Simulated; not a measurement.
# Molecular dynamics, with input and output: CH20O9 (part 1 of 2)

System: CH20O9 (disordered cell, 30 atoms in the cell).
Method: DFT r2SCAN-D3(BJ), scalar-relativistic, plane waves, PAW, no spin polarisation.

It belongs to a series of runs on one base structure; here: dynamics from the start. Figures and captions count atoms from 1; the log counts them from 0 in places.

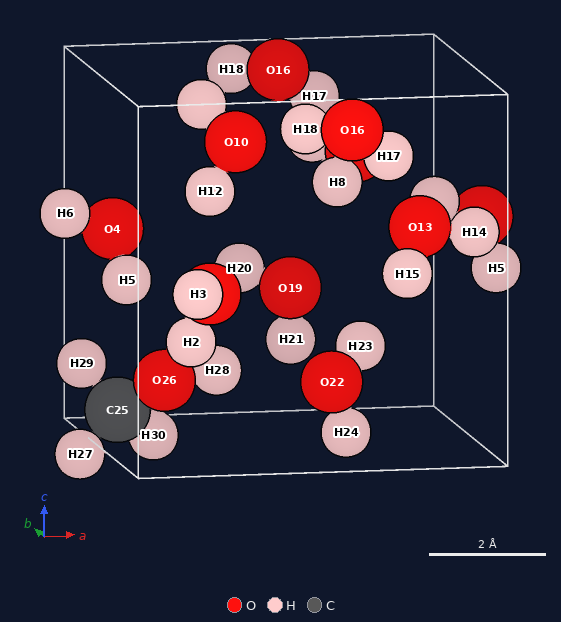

**Figure 1.** The input geometry (spheres-only view of the cell of the calculation, seen slightly off an axis; atoms are numbered from 1 in the order of the input).

Results in brief

- outcome: finished
- mean temperature over the second half: 1350 K
- trajectory: 150 steps, 75 fs
- ensemble: nvt_langevin
- temperature in the input: 1500.0 K
- time step: 0.5 fs
- electrons treated: 78
- potential energy (free energy of the electrons) (last step): −5686.6299 eV
- Fermi energy (last step): 0.103 eV
- largest force (length of the vector) (last step): 5.296 eV/Å
- hardware: 1 thread of AMD EPYC (Zen 5), 16 GiB of memory available, shared host
- wall time: 12 min
- peak memory: 0.66 GiB

Notes on the run: the dispersion correction has no parameters fitted for this combination and takes those fitted for r2SCAN with other terms. The input asks for low accuracy. The k-point mesh is coarse for a cell of this size, so the results may not be converged. So short a trajectory is not equilibrated. The logged temperature at the start can lie below the typed one, since it is counted over all degrees of freedom.

Input
```yaml
accuracy: low
crystal:
  lattice:
    - [6.513188, 0.0, 0.0]
    - [0.0, 6.513188, 0.0]
    - [0.0, 0.0, 6.513188]
  atoms:
    - { symbol: O, position: [0.21400985, 0.09938687, 0.47289843] }
    - { symbol: H, position: [0.17153961, 0.14351829, 0.33819374] }
    - { symbol: H, position: [0.15330098, -0.03833644, 0.49600054] }
    - { symbol: O, position: [1.07470074, 0.71851157, 0.55295422] }
    - { symbol: H, position: [1.09716358, 0.64222345, 0.42660523] }
    - { symbol: H, position: [0.9384577, 0.68243954, 0.60391536] }
    - { symbol: O, position: [0.71046549, 0.60142561, 0.75923566] }
    - { symbol: H, position: [0.63652985, 0.48890776, 0.69713012] }
    - { symbol: H, position: [0.61366117, 0.71307713, 0.78195514] }
    - { symbol: O, position: [0.32530237, 0.30943509, 0.8445903] }
    - { symbol: H, position: [0.25231777, 0.40541456, 0.93180631] }
    - { symbol: H, position: [0.25402359, 0.29996119, 0.71488317] }
    - { symbol: O, position: [0.79545698, 0.16811317, 0.62388418] }
    - { symbol: H, position: [0.94270138, 0.16759283, 0.60496785] }
    - { symbol: H, position: [0.74374843, 0.07843384, 0.51401504] }
    - { symbol: O, position: [0.57419586, 0.97581165, 0.92230137] }
    - { symbol: H, position: [0.68496657, 1.03896545, 0.83874438] }
    - { symbol: H, position: [0.46853509, 1.08195879, 0.91139767] }
    - { symbol: O, position: [0.59479941, 0.91263623, 0.34577762] }
    - { symbol: H, position: [0.47079558, 0.98192089, 0.39140118] }
    - { symbol: H, position: [0.60332905, 0.95065537, 0.20033858] }
    - { symbol: O, position: [0.61012442, 0.43217536, 0.16958731] }
    - { symbol: H, position: [0.70434536, 0.51341735, 0.25027234] }
    - { symbol: H, position: [0.6542195, 0.45924603, 0.02836642] }
    - { symbol: C, position: [0.09940746, 0.77456624, 0.05599575] }
    - { symbol: O, position: [0.19152402, 0.60188511, 0.15996139] }
    - { symbol: H, position: [-0.01479733, 0.71436357, -0.0499302] }
    - { symbol: H, position: [0.33759812, 0.62525648, 0.17850176] }
    - { symbol: H, position: [0.02206698, 0.87421558, 0.1667833] }
    - { symbol: H, position: [0.21370732, 0.86156343, -0.03002362] }
basis:
  ecutwfc: 500.0
kpoints:
  mp_grid: { grid: [1, 1, 1] }
hamiltonian:
  xc: r2scan
  dispersion: d3bj
scf:
  occupations: { method: fermi_dirac, width: 0.05 }
  lower_state_search: "off"
md:
  timestep: 0.5
  n_steps: 150
  ensemble: nvt_langevin
  temperature: 1500.0
  initial_velocities: maxwell_boltzmann
  seed: 532346
  friction: 0.02
  masses: [{ species: H, mass: 2.014 }]
```

Launched with:
```bash
dft run input.yaml --threads 1 --pin off --max-ram 3072MiB --backend cpu --events-out ev --progress --plain --runs-dir out
```

Output
```
Warning: md: disabling space-group detection — thermal motion breaks the input geometry's symmetry, so no spatial operation reduces the k-mesh or symmetrises the density; time reversal is kept, so that k and −k are solved as one point where they differ and the mesh holds both, and exact exchange and, on two spinor components, a DFT+U term hold to it where the run has them: on two components no moment then forms, and a state that bears one, which a typed moment (crystal.atoms[].spin; refused beside efield: under a hybrid functional) reaches, can lie lower, under hf by electronvolts; crystal.symmetry.detect: false (a key that needs symmetry detection or time reversal refuses this as the deck is read) with time_reversal: false beside it drops time reversal too
Warning: the engine holds no damping parameters fitted to this dispersion correction and functional, so the run takes those fitted to r2scan beside the three-body term, which d3bj leaves out (hamiltonian.dispersion, under Limitations)
settings of this run that can trade accuracy for cost: accuracy: low. Do not mix this run's numbers with those of runs without the same settings; the input reference describes each key
Engine: dft, x86_64-unknown-linux-gnu
Pseudopotentials: kind: paw
Pseudopotential: O, paw, valence charge 6, recommended cutoff 500 eV (meta_gga), O.paw
Pseudopotential: H, paw, valence charge 1, recommended cutoff 500 eV (meta_gga), H.paw
Pseudopotential: C, paw, valence charge 4, recommended cutoff 500 eV (meta_gga), C.paw
Functional definition: r2SCAN
  parameter k0 = 0.174
  parameter k1 = 0.065
  parameter a1 = 4.9479
  exchange = r2scan_x(k0 = k0, k1 = k1, a1 = a1)
  correlation = r2scan_c
Crystal: 30 atoms, lattice volume = 276.300 Å³
Basis set: ecut = 500 eV, 7075 PW (Γ), exchange–correlation on 144×144×144 points (27 copies of the dense FFT grid, shifted against one another)
Bands: 69, of which v1, the nominal top of the filled ones, is band 39 counted from 1 (38 counted from 0)
Symmetry: 1 space group operations
k-points: 1
Non-local potential: O, projectors of the file, l = 0: 2, l = 1: 2, l = 2: 1
Non-local potential: H, projectors of the file, l = 0: 2, l = 1: 1
Non-local potential: C, projectors of the file, l = 0: 2, l = 1: 2, l = 2: 1
PAW form: soft (Blöchl's): semilocal exchange-correlation on the pseudo side does not see the compensation charge
PAW frozen core: O, regenerated for the run's functional (the file was generated under x = pbe(κ = 0.804, μ = 0.2195149727645171), c = pbe(β = 0.06672455060314922))
PAW frozen core: C, regenerated for the run's functional (the file was generated under x = pbe(κ = 0.804, μ = 0.2195149727645171), c = pbe(β = 0.06672455060314922))
PAW one-centre angular grid: O, 302 points (default); XC on 160 Gauss nodes
PAW one-centre angular grid: H, 302 points (default); XC on 160 Gauss nodes
PAW one-centre angular grid: C, 302 points (default); XC on 239 of its mesh's 2573 points in the sphere
Initial density: superposition of atomic densities (neutral atoms: chi_scale 0, normalization atom), corrected by the library's trained network
Initial wavefunctions: pseudopotential atomic-orbital guess
Functional: x = r2scan, c = r2scan; τ floored in thin density (d = 2e-4 eV/Å³)
SCF iter   1: F=-5691.123775 eV  HF=-5691.772885 eV  |F-HF|=6.49e-1  |Δ(HF+E_count)|=         —  Δρ=6.69e-3  dr2=1.36e-1  dr2_τ=1.54e0  ethr=1.77e-3  ⟨swp⟩=6.0  Hψ=325  notcnv=0  defer=7
preconditioner: auto → Resta (q_TF=auto, 2.210 Å⁻¹)  ε∞=2.1  [insulator: Δε(μ)=5.486 eV  Ē_g=18.985 eV  σ=0.050 eV  W_gap=1.00  n_scr=56 (ndim 8)  ℏωp=19.7 eV  f_vac=0.214  D(μ)=0.00/eV (n_scr^D=0)  ε∞_Penn≈2.1]
SCF iter   2: F=-5691.187966 eV  HF=-5691.199068 eV  |F-HF|=1.11e-2  |Δ(HF+E_count)|=   5.74e-1  Δρ=3.79e-3  dr2=1.92e-2  dr2_τ=4.10e-3  ethr=1.75e-4  ⟨swp⟩=3.0  Hψ=131  notcnv=0  defer=23
SCF iter   3: F=-5691.189666 eV  HF=-5691.188082 eV  |F-HF|=1.58e-3  |Δ(HF+E_count)|=   1.10e-2  Δρ=1.45e-3  dr2=4.64e-3  dr2_τ=3.86e-4  ethr=2.47e-5  ⟨swp⟩=2.0  Hψ=77  notcnv=0
automatic band count: iteration 3 solves 46 bands in place of 69: the levels show a gap, and the empty bands left out lie too high to hold charge; the band table lists the bands solved (type scf.n_extra_bands for more)
SCF iter   4: F=-5691.190428 eV  HF=-5691.190368 eV  |F-HF|=6.02e-5  |Δ(HF+E_count)|=   2.29e-3  Δρ=3.27e-4  dr2=2.79e-4  dr2_τ=6.84e-5  ethr=5.94e-6  ⟨swp⟩=2.0  Hψ=80  notcnv=0
SCF iter   5: F=-5691.190510 eV  HF=-5691.190474 eV  |F-HF|=3.56e-5  |Δ(HF+E_count)|=   1.06e-4  Δρ=1.43e-4  dr2=4.69e-5  dr2_τ=5.12e-6  ethr=3.58e-7  ⟨swp⟩=2.0  Hψ=89  notcnv=0
SCF iter   6: F=-5691.190485 eV  HF=-5691.190483 eV  |F-HF|=1.33e-6  |Δ(HF+E_count)|=   9.35e-6  Δρ=6.71e-5  dr2=1.16e-5  dr2_τ=1.38e-6  ethr=6.01e-8  ⟨swp⟩=2.0  Hψ=89  notcnv=0
SCF iter   7: F=-5691.190507 eV  HF=-5691.190507 eV  |F-HF|=7.36e-7  |Δ(HF+E_count)|=   2.33e-5  Δρ=1.27e-5  dr2=4.76e-7  dr2_τ=3.66e-8  ethr=1.48e-8  ⟨swp⟩=2.0  Hψ=85  notcnv=0
SCF iter   8: F=-5691.190507 eV  HF=-5691.190507 eV  |F-HF|=2.62e-8  |Δ(HF+E_count)|=   8.11e-7  Δρ=5.29e-6  dr2=6.29e-8  dr2_τ=7.36e-9  ethr=6.10e-10  ⟨swp⟩=2.0  Hψ=79  notcnv=0
SCF iter   9: F=-5691.190507 eV  HF=-5691.190507 eV  |F-HF|=2.66e-9  |Δ(HF+E_count)|=   4.64e-8  Δρ=2.73e-6  dr2=1.59e-8  dr2_τ=2.13e-9  ethr=3.85e-11  ⟨swp⟩=5.0  Hψ=191  notcnv=0
SCF 1 converged in 9 iterations: F = -5691.190507 eV  dr2 = 1.59e-8
  greatest PAW one-centre occupation: 0.873 electrons in one spin orbital (limit 2), on the O atom at site 21 (counted from 0), in its partial waves of l = 0
md step     0: t =     0.00 fs  T =  1450.0 K  F+E_penalty+E_count = -5691.19050738 eV  E_kin = 5.622810 eV  (9 SCF iters)
Initial density: handed on by an earlier stage of this run
Initial wavefunctions: those handed on with the density
iter 1 solved again at ethr=2.44e-5 eV; its pass at ethr=3.10e-3 eV (dr2=1.90e-2 eV) is discarded
SCF iter   1: F=-5691.123852 eV  HF=-5691.118739 eV  |F-HF|=5.11e-3  |Δ(HF+E_count)|=         —  Δρ=4.38e-3  dr2=1.94e-2  dr2_τ=1.95e-2  ethr=2.44e-5  ⟨swp⟩=2.0  Hψ=254  notcnv=0
automatic band count: iteration 1 solves 44 bands in place of 69: the levels show a gap, and the empty bands left out lie too high to hold charge; the band table lists the bands solved (type scf.n_extra_bands for more)
preconditioner: auto → Resta (q_TF=auto, 2.210 Å⁻¹)  ε∞=2.7  [insulator: Δε(μ)=5.400 eV  Ē_g=15.221 eV  σ=0.050 eV  W_gap=1.00  n_scr=56 (ndim 8)  ℏωp=19.7 eV  f_vac=0.226  D(μ)=0.00/eV (n_scr^D=0)  ε∞_Penn≈2.7]
SCF iter   2: F=-5691.128580 eV  HF=-5691.127238 eV  |F-HF|=1.34e-3  |Δ(HF+E_count)|=   8.50e-3  Δρ=2.10e-3  dr2=3.96e-3  dr2_τ=6.50e-4  ethr=2.44e-5  ⟨swp⟩=2.0  Hψ=81  notcnv=0
SCF iter   3: F=-5691.129007 eV  HF=-5691.128997 eV  |F-HF|=1.08e-5  |Δ(HF+E_count)|=   1.76e-3  Δρ=6.25e-4  dr2=5.65e-4  dr2_τ=1.15e-4  ethr=5.08e-6  ⟨swp⟩=3.0  Hψ=113  notcnv=0
SCF iter   4: F=-5691.129167 eV  HF=-5691.129141 eV  |F-HF|=2.62e-5  |Δ(HF+E_count)|=   1.45e-4  Δρ=1.11e-4  dr2=4.21e-5  dr2_τ=2.68e-6  ethr=7.24e-7  ⟨swp⟩=2.0  Hψ=86  notcnv=0
SCF iter   5: F=-5691.129182 eV  HF=-5691.129182 eV  |F-HF|=5.25e-8  |Δ(HF+E_count)|=   4.12e-5  Δρ=5.46e-5  dr2=7.42e-6  dr2_τ=9.76e-7  ethr=5.39e-8  ⟨swp⟩=2.0  Hψ=87  notcnv=0
SCF iter   6: F=-5691.129182 eV  HF=-5691.129182 eV  |F-HF|=3.11e-7  |Δ(HF+E_count)|=   7.18e-7  Δρ=1.92e-5  dr2=7.74e-7  dr2_τ=8.19e-8  ethr=9.52e-9  ⟨swp⟩=2.0  Hψ=82  notcnv=0
SCF iter   7: F=-5691.129182 eV  HF=-5691.129182 eV  |F-HF|=8.88e-9  |Δ(HF+E_count)|=   4.65e-7  Δρ=6.31e-6  dr2=9.87e-8  dr2_τ=1.39e-8  ethr=9.92e-10  ⟨swp⟩=2.0  Hψ=82  notcnv=0
SCF iter   8: F=-5691.129182 eV  HF=-5691.129182 eV  |F-HF|=5.73e-9  |Δ(HF+E_count)|=   3.91e-8  Δρ=1.74e-6  dr2=6.95e-9  dr2_τ=7.39e-10  ethr=3.85e-11  ⟨swp⟩=5.0  Hψ=194  notcnv=0
SCF 2 converged in 8 iterations: F = -5691.129182 eV  dr2 = 6.95e-9
[...]
md step     1: t =     0.50 fs  T =  1412.7 K  F+E_penalty+E_count = -5691.12918228 eV  E_kin = 5.478195 eV  (8 SCF iters)
[... from here on the SCF iterations and repeated set-up lines of each step are left out, up to the last step ...]
md step     2: t =     1.00 fs  T =  1405.5 K  F+E_penalty+E_count = -5690.95330637 eV  E_kin = 5.450230 eV  (8 SCF iters)
md step     3: t =     1.50 fs  T =  1262.9 K  F+E_penalty+E_count = -5690.69314373 eV  E_kin = 4.897462 eV  (8 SCF iters)
md step     4: t =     2.00 fs  T =  1157.7 K  F+E_penalty+E_count = -5690.40651841 eV  E_kin = 4.489506 eV  (8 SCF iters)
md step     5: t =     2.50 fs  T =  1114.1 K  F+E_penalty+E_count = -5690.13950637 eV  E_kin = 4.320250 eV  (6 SCF iters)
md step     6: t =     3.00 fs  T =  1092.6 K  F+E_penalty+E_count = -5689.91939639 eV  E_kin = 4.236781 eV  (6 SCF iters)
md step     7: t =     3.50 fs  T =  1010.7 K  F+E_penalty+E_count = -5689.75951743 eV  E_kin = 3.919261 eV  (6 SCF iters)
md step     8: t =     4.00 fs  T =   960.1 K  F+E_penalty+E_count = -5689.66739694 eV  E_kin = 3.723154 eV  (6 SCF iters)
md step     9: t =     4.50 fs  T =   960.9 K  F+E_penalty+E_count = -5689.65002337 eV  E_kin = 3.726340 eV  (6 SCF iters)
md step    10: t =     5.00 fs  T =  1035.1 K  F+E_penalty+E_count = -5689.69437596 eV  E_kin = 4.013808 eV  (8 SCF iters)
md step    11: t =     5.50 fs  T =  1064.2 K  F+E_penalty+E_count = -5689.75867253 eV  E_kin = 4.126783 eV  (6 SCF iters)
md step    12: t =     6.00 fs  T =  1102.2 K  F+E_penalty+E_count = -5689.79101541 eV  E_kin = 4.274127 eV  (6 SCF iters)
md step    13: t =     6.50 fs  T =  1120.3 K  F+E_penalty+E_count = -5689.76404787 eV  E_kin = 4.344108 eV  (6 SCF iters)
md step    14: t =     7.00 fs  T =  1168.5 K  F+E_penalty+E_count = -5689.66126478 eV  E_kin = 4.531354 eV  (6 SCF iters)
md step    15: t =     7.50 fs  T =  1115.6 K  F+E_penalty+E_count = -5689.47925023 eV  E_kin = 4.325999 eV  (6 SCF iters)
md step    16: t =     8.00 fs  T =  1068.5 K  F+E_penalty+E_count = -5689.23688644 eV  E_kin = 4.143538 eV  (6 SCF iters)
md step    17: t =     8.50 fs  T =   964.1 K  F+E_penalty+E_count = -5688.96315156 eV  E_kin = 3.738758 eV  (6 SCF iters)
md step    18: t =     9.00 fs  T =   914.4 K  F+E_penalty+E_count = -5688.68987300 eV  E_kin = 3.545998 eV  (6 SCF iters)
md step    19: t =     9.50 fs  T =   824.1 K  F+E_penalty+E_count = -5688.44865990 eV  E_kin = 3.195624 eV  (6 SCF iters)
md step    20: t =    10.00 fs  T =   739.7 K  F+E_penalty+E_count = -5688.29707992 eV  E_kin = 2.868257 eV  (8 SCF iters)
md step    21: t =    10.50 fs  T =   780.4 K  F+E_penalty+E_count = -5688.27832064 eV  E_kin = 3.026097 eV  (6 SCF iters)
md step    22: t =    11.00 fs  T =   858.1 K  F+E_penalty+E_count = -5688.38631072 eV  E_kin = 3.327355 eV  (6 SCF iters)
md step    23: t =    11.50 fs  T =   875.1 K  F+E_penalty+E_count = -5688.57439326 eV  E_kin = 3.393603 eV  (6 SCF iters)
md step    24: t =    12.00 fs  T =   899.7 K  F+E_penalty+E_count = -5688.77145320 eV  E_kin = 3.489035 eV  (6 SCF iters)
md step    25: t =    12.50 fs  T =   941.7 K  F+E_penalty+E_count = -5688.92522516 eV  E_kin = 3.651713 eV  (6 SCF iters)
md step    26: t =    13.00 fs  T =   940.7 K  F+E_penalty+E_count = -5689.00032014 eV  E_kin = 3.647984 eV  (6 SCF iters)
md step    27: t =    13.50 fs  T =   936.5 K  F+E_penalty+E_count = -5688.98339103 eV  E_kin = 3.631626 eV  (6 SCF iters)
md step    28: t =    14.00 fs  T =   949.9 K  F+E_penalty+E_count = -5688.86662526 eV  E_kin = 3.683520 eV  (6 SCF iters)
md step    29: t =    14.50 fs  T =   882.2 K  F+E_penalty+E_count = -5688.68021639 eV  E_kin = 3.420913 eV  (6 SCF iters)
md step    30: t =    15.00 fs  T =   867.8 K  F+E_penalty+E_count = -5688.48356263 eV  E_kin = 3.364983 eV  (8 SCF iters)
md step    31: t =    15.50 fs  T =   817.1 K  F+E_penalty+E_count = -5688.31626108 eV  E_kin = 3.168416 eV  (6 SCF iters)
md step    32: t =    16.00 fs  T =   769.6 K  F+E_penalty+E_count = -5688.19408178 eV  E_kin = 2.984223 eV  (6 SCF iters)
md step    33: t =    16.50 fs  T =   815.3 K  F+E_penalty+E_count = -5688.15457017 eV  E_kin = 3.161542 eV  (6 SCF iters)
md step    34: t =    17.00 fs  T =   884.6 K  F+E_penalty+E_count = -5688.21540833 eV  E_kin = 3.430455 eV  (6 SCF iters)
md step    35: t =    17.50 fs  T =   938.2 K  F+E_penalty+E_count = -5688.31199761 eV  E_kin = 3.638032 eV  (6 SCF iters)
md step    36: t =    18.00 fs  T =  1025.5 K  F+E_penalty+E_count = -5688.37823672 eV  E_kin = 3.976669 eV  (6 SCF iters)
md step    37: t =    18.50 fs  T =  1025.1 K  F+E_penalty+E_count = -5688.36168240 eV  E_kin = 3.975058 eV  (6 SCF iters)
md step    38: t =    19.00 fs  T =   966.3 K  F+E_penalty+E_count = -5688.27304518 eV  E_kin = 3.747044 eV  (6 SCF iters)
md step    39: t =    19.50 fs  T =   919.7 K  F+E_penalty+E_count = -5688.15610836 eV  E_kin = 3.566499 eV  (6 SCF iters)
md step    40: t =    20.00 fs  T =   906.8 K  F+E_penalty+E_count = -5688.05103755 eV  E_kin = 3.516291 eV  (8 SCF iters)
md step    41: t =    20.50 fs  T =   856.4 K  F+E_penalty+E_count = -5687.98964949 eV  E_kin = 3.320861 eV  (6 SCF iters)
md step    42: t =    21.00 fs  T =   839.2 K  F+E_penalty+E_count = -5687.96973781 eV  E_kin = 3.254211 eV  (6 SCF iters)
md step    43: t =    21.50 fs  T =   819.1 K  F+E_penalty+E_count = -5687.96673335 eV  E_kin = 3.176214 eV  (6 SCF iters)
md step    44: t =    22.00 fs  T =   775.8 K  F+E_penalty+E_count = -5687.93994428 eV  E_kin = 3.008338 eV  (6 SCF iters)
md step    45: t =    22.50 fs  T =   777.7 K  F+E_penalty+E_count = -5687.89065155 eV  E_kin = 3.015860 eV  (6 SCF iters)
md step    46: t =    23.00 fs  T =   762.2 K  F+E_penalty+E_count = -5687.84024202 eV  E_kin = 2.955714 eV  (6 SCF iters)
md step    47: t =    23.50 fs  T =   833.7 K  F+E_penalty+E_count = -5687.82368884 eV  E_kin = 3.233070 eV  (6 SCF iters)
md step    48: t =    24.00 fs  T =   830.0 K  F+E_penalty+E_count = -5687.85977314 eV  E_kin = 3.218452 eV  (6 SCF iters)
md step    49: t =    24.50 fs  T =   872.0 K  F+E_penalty+E_count = -5687.93311869 eV  E_kin = 3.381571 eV  (6 SCF iters)
md step    50: t =    25.00 fs  T =   938.6 K  F+E_penalty+E_count = -5687.98727662 eV  E_kin = 3.639775 eV  (8 SCF iters)
md step    51: t =    25.50 fs  T =   945.6 K  F+E_penalty+E_count = -5687.99416999 eV  E_kin = 3.666699 eV  (6 SCF iters)
md step    52: t =    26.00 fs  T =  1019.2 K  F+E_penalty+E_count = -5687.97096261 eV  E_kin = 3.952078 eV  (6 SCF iters)
md step    53: t =    26.50 fs  T =  1003.3 K  F+E_penalty+E_count = -5687.92929413 eV  E_kin = 3.890691 eV  (6 SCF iters)
md step    54: t =    27.00 fs  T =  1039.4 K  F+E_penalty+E_count = -5687.88966483 eV  E_kin = 4.030683 eV  (6 SCF iters)
md step    55: t =    27.50 fs  T =  1058.7 K  F+E_penalty+E_count = -5687.86163992 eV  E_kin = 4.105437 eV  (6 SCF iters)
md step    56: t =    28.00 fs  T =  1136.6 K  F+E_penalty+E_count = -5687.84409601 eV  E_kin = 4.407462 eV  (6 SCF iters)
md step    57: t =    28.50 fs  T =  1163.4 K  F+E_penalty+E_count = -5687.82877840 eV  E_kin = 4.511395 eV  (6 SCF iters)
md step    58: t =    29.00 fs  T =  1151.1 K  F+E_penalty+E_count = -5687.79990802 eV  E_kin = 4.463861 eV  (6 SCF iters)
md step    59: t =    29.50 fs  T =  1163.6 K  F+E_penalty+E_count = -5687.75601847 eV  E_kin = 4.512381 eV  (6 SCF iters)
md step    60: t =    30.00 fs  T =  1179.0 K  F+E_penalty+E_count = -5687.70534015 eV  E_kin = 4.571840 eV  (8 SCF iters)
md step    61: t =    30.50 fs  T =  1215.2 K  F+E_penalty+E_count = -5687.65357167 eV  E_kin = 4.712244 eV  (6 SCF iters)
md step    62: t =    31.00 fs  T =  1177.0 K  F+E_penalty+E_count = -5687.60064638 eV  E_kin = 4.564242 eV  (6 SCF iters)
md step    63: t =    31.50 fs  T =  1189.9 K  F+E_penalty+E_count = -5687.57878215 eV  E_kin = 4.614170 eV  (6 SCF iters)
md step    64: t =    32.00 fs  T =  1164.4 K  F+E_penalty+E_count = -5687.60829863 eV  E_kin = 4.515330 eV  (6 SCF iters)
md step    65: t =    32.50 fs  T =  1214.8 K  F+E_penalty+E_count = -5687.68094177 eV  E_kin = 4.710897 eV  (6 SCF iters)
automatic band count: iteration 1 solves 44 bands in place of 69: the levels show a gap, and the empty bands left out lie too high to hold charge; the band table lists the bands solved (type scf.n_extra_bands for more)
preconditioner: auto → Resta (q_TF=auto, 2.210 Å⁻¹)  ε∞=2.8  [insulator: Δε(μ)=4.563 eV  Ē_g=14.681 eV  σ=0.050 eV  W_gap=1.00  n_scr=56 (ndim 8)  ℏωp=19.7 eV  f_vac=0.201  D(μ)=0.00/eV (n_scr^D=0)  ε∞_Penn≈2.8]
md step    66: t =    33.00 fs  T =  1303.9 K  F+E_penalty+E_count = -5687.76723359 eV  E_kin = 5.056435 eV  (6 SCF iters)
```
